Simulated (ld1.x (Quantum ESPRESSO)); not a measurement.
## Pseudopotential generation for Ac (part 2 of 2)

Continued. System: actinium (Ac, Z = 89), core [Xe] 4f14 5d10, reference valence 5f0 6s2 6p6 6d1 7s1.75 7p0.25, valence charge 11. Method: TM potential, PBE, scalar-relativistic, made with ld1.x (Quantum ESPRESSO) 7.5.

**Output of the test run (extracts), continued**
```
     ---------------------- Testing the pseudopotential ----------------------

     Ac
     scalar relativistic calculation

     atomic number is 89.00   valence charge is 11.00
     dft =PBE   lsd =0 sic =0 latt =0  beta=0.20 tr2=1.0E-14
     mesh =1289 r(mesh) = 100.62127 xmin = -7.00 dx = 0.01250

     n l     nl             e AE (Ry)        e PS (Ry)    De AE-PS (Ry)
     4 3     5F   1( 0.00)       -0.08603       -0.09996        0.01394  !
     1 0     6S   1( 2.00)       -3.07975       -3.09528        0.01552  !
     2 1     6P   1( 6.00)       -1.57304       -1.58576        0.01272  !
     3 2     6D   1( 1.00)       -0.23470       -0.24131        0.00662  !
     2 0     7S   1( 1.00)       -0.34470       -0.37945        0.03474  !
     3 1     7P   1( 1.00)       -0.13029       -0.13449        0.00420

     eps = 7.0E-15  iter = 14

     Etot =  -51407.553484 Ry,  -25703.776742 Ha, -699435.396902 eV
     Etotps =   -59.443884 Ry,     -29.721942 Ha,    -808.775247 eV
     dEtot_ae =       0.157674 Ry
     dEtot_ps =       0.179148 Ry,   Delta E=      -0.021475 Ry

     Ekin =      13.216936 Ry,       6.608468 Ha,     179.825578 eV
     Encl =    -104.339073 Ry,     -52.169537 Ha,   -1419.605414 eV
     Ehrt =      45.223583 Ry,      22.611792 Ha,     615.298196 eV
     Ecxc =      -7.565008 Ry,      -3.782504 Ha,    -102.927171 eV
     Epseu=      -5.980323 Ry,      -2.990161 Ha,     -81.366436 eV

     ---------------------- End of pseudopotential test ----------------------

     ---------------------- Testing the pseudopotential ----------------------

     Ac
     scalar relativistic calculation

     atomic number is 89.00   valence charge is 11.00
     dft =PBE   lsd =0 sic =0 latt =0  beta=0.20 tr2=1.0E-14
     mesh =1289 r(mesh) = 100.62127 xmin = -7.00 dx = 0.01250

     n l     nl             e AE (Ry)        e PS (Ry)    De AE-PS (Ry)
     4 3     5F   1( 0.00)       -0.64592       -0.61809       -0.02783  !
     1 0     6S   1( 2.00)       -3.66385       -3.63729       -0.02656  !
     2 1     6P   1( 5.00)       -2.11617       -2.09668       -0.01949  !
     3 2     6D   1( 1.00)       -0.67522       -0.66599       -0.00923  !
     2 0     7S   1( 2.00)       -0.72415       -0.76760        0.04345  !
     3 1     7P   1( 0.00)       -0.42828       -0.42619       -0.00209

     eps = 8.2E-15  iter = 27

     Etot =  -51405.975018 Ry,  -25702.987509 Ha, -699413.920786 eV
     Etotps =   -57.902946 Ry,     -28.951473 Ha,    -787.809717 eV
     dEtot_ae =       1.736139 Ry
     dEtot_ps =       1.720086 Ry,   Delta E=       0.016053 Ry

     Ekin =      12.805324 Ry,       6.402662 Ha,     174.225315 eV
     Encl =     -98.256507 Ry,     -49.128253 Ha,   -1336.847879 eV
     Ehrt =      40.025327 Ry,      20.012664 Ha,     544.572319 eV
     Ecxc =      -7.008390 Ry,      -3.504195 Ha,     -95.354000 eV
     Epseu=      -5.468701 Ry,      -2.734351 Ha,     -74.405472 eV

     ---------------------- End of pseudopotential test ----------------------
```

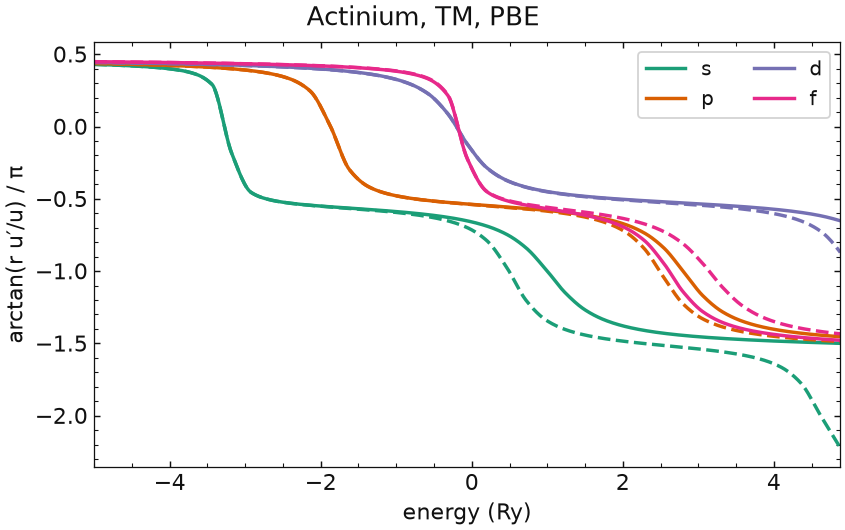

Figure 1. Unwrapped phase arctan(r u′/u) in units of π against energy, all-electron (solid) and pseudo (dashed); the pseudo phase is matched to the all-electron one at the reference energy. Here u = r R(r).

- Poles, where the radial function vanishes at the test radius: s: all-electron at -2.7 Ry, pseudo at -2.7 and 2.3 Ry; p: all-electron at -0.8 Ry, pseudo at -0.8 Ry; d: all-electron at 1.9 Ry, pseudo at 1.8 Ry; f: all-electron at 0.4 Ry, pseudo at 0.4 Ry.
- Ghost states: Going away from the reference energies, the phases part by more than π/2 in: s at about 4.6 Ry (above its reference energy, pseudo phase lower). Such a step is either a state that only one of the two atoms has or an ordinary level shifted in energy. The separate test gives: no ghost state below the valence levels in the s, p, f, d channels.
- Range over which the phases agree within 0.05 rad: s: up to about -0.5 Ry; p: up to about 1.6 Ry; d: up to about 3.5 Ry; f: up to about 1.3 Ry. The potential isn't sound: the pseudo-atom misses its own reference levels by up to 0.37 eV.

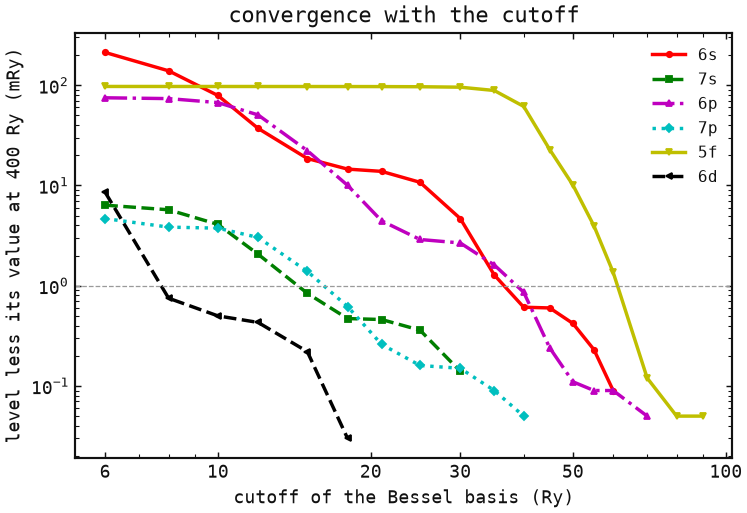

Figure 2. The pseudo-atom Hamiltonian at the reference potential is diagonalised in spherical Bessel functions (20 bohr box) up to the cutoff. Curves: distance of each valence level from its value at 400 Ry.

- Cutoffs from which each level stays within 1 mRy: 6s: 40 Ry; 7s: 15 Ry; 6p: 40 Ry; 7p: 18 Ry; 5f: 70 Ry; 6d: 8 Ry.
- Cutoffs for 10 and 1 mRy in the occupation-weighted sum of levels: 40 Ry and 60 Ry, on the ladder of cutoffs that was run.

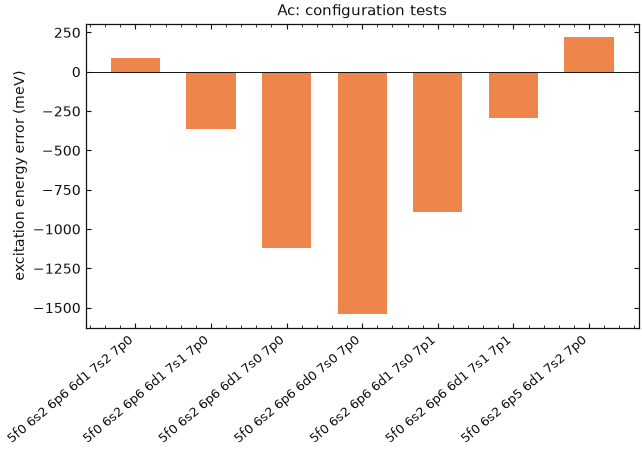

Figure 3. Errors, all-electron minus pseudo, of the energies of valence configurations relative to the unpolarised reference 5f0 6s2 6p6 6d1 7s1.75 7p0.25.

- Worst configuration: 5f0 6s2 6p6 6d0 7s0 7p0 (charge +3): the error is -1541 meV on an all-electron energy of +33.90 eV relative to the reference, or 4.5 %. Note that the pseudo-atom misses its own reference levels by up to 0.37 eV.
- Errors in meV: 5f0 6s2 6p6 6d1 7s2 7p0: +88; 5f0 6s2 6p6 6d1 7s1 7p0: -366; 5f0 6s2 6p6 6d1 7s0 7p0: -1123; 5f0 6s2 6p6 6d0 7s0 7p0: -1541; 5f0 6s2 6p6 6d1 7s0 7p1: -895; 5f0 6s2 6p6 6d1 7s1 7p1: -292; 5f0 6s2 6p5 6d1 7s2 7p0: +218.

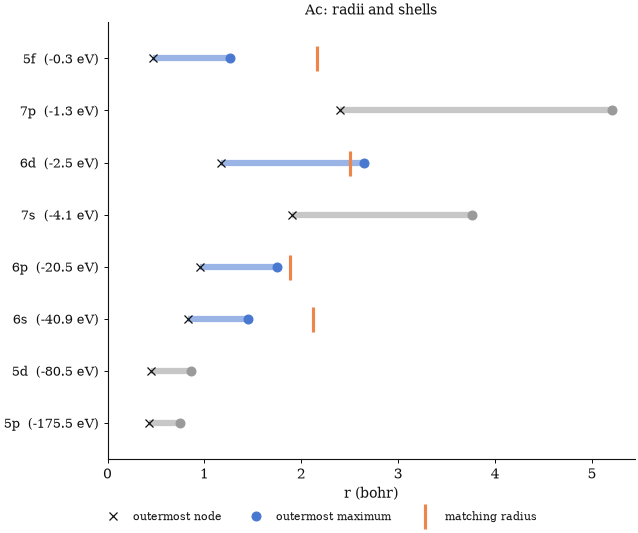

Figure 4. Outer shells of the all-electron reference atom: each bar runs from the outermost node (or the nucleus) to the outermost maximum of u(r); the tick is the radius chosen for the pseudo-wave. Shells without a tick have no pseudo-wave of their own. Levels, nodes and maxima are from ld1.x, scalar-relativistic.

- Radii against the shells: 6s: 2.12 bohr, outside the maximum; 6p: 1.88 bohr, outside the maximum; 6d: 2.50 bohr, between node and maximum; 5f: 2.16 bohr, outside the maximum.

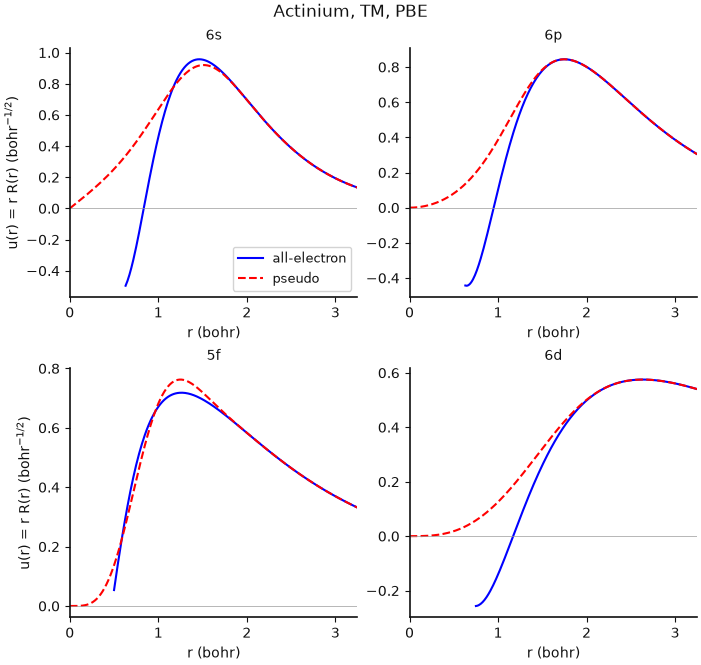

Figure 5. Partial waves u(r) = r R(r), all-electron (solid) and pseudo (dashed). The innermost oscillations of some all-electron curves aren't drawn. Reference configuration 5f0 6s2 6p6 6d1 7s1.75 7p0.25.

- Matching radii: 6s at 2.12 bohr; 6p at 1.88 bohr; 5f at 2.16 bohr; 6d at 2.50 bohr. The curves merge smoothly, so the plot gives these only roughly.
- Nodes of the pseudo-waves: 6s has no node; 6p has no node; 5f has no node; 6d has no node.
- Cutoffs needed: 40 Ry (loose) and 60 Ry (tight), as the cutoffs, on a coarse ladder, from which the occupation-weighted sum of valence levels, in a spherical-Bessel basis at the reference potential, stays within 10 and 1 mRy of its value at 400 Ry.

**Summary**

- outcome: generated; the pseudo-atom misses its reference levels by up to 0.37 eV (7s, which has no pseudo-wave of its own)
- reference test: the pseudo-atom misses its own reference levels by up to 0.37 eV
- cutoffs needed: 40 Ry and 60 Ry (the cutoffs, on a coarse ladder, from which the occupation-weighted sum of valence levels, in a spherical-Bessel basis at the reference potential, stays within 10 and 1 mRy of its value at 400 Ry); ghost states and empty shells don't enter this sum
- ghost test: no ghost state below the valence levels in the s, p, f, d channels (spherical-Bessel basis up to 400 Ry, 20 bohr box)
- largest excitation error: -1541 meV (all-electron minus pseudo) for 5f0 6s2 6p6 6d0 7s0 7p0, out of 7 test configurations
- range over which the phases arctan(r u′/u) at the test radius agree within 0.05 rad (a looser test near the poles than one of phase shifts): s: up to about -0.5 Ry; p: up to about 1.6 Ry; d: up to about 3.5 Ry; f: up to about 1.3 Ry
- hardware: 1 CPU thread, shared host
- wall time: 2 s

**Remarks**

An excitation error of 1541 meV in its own tests makes this a poorly transferable potential.
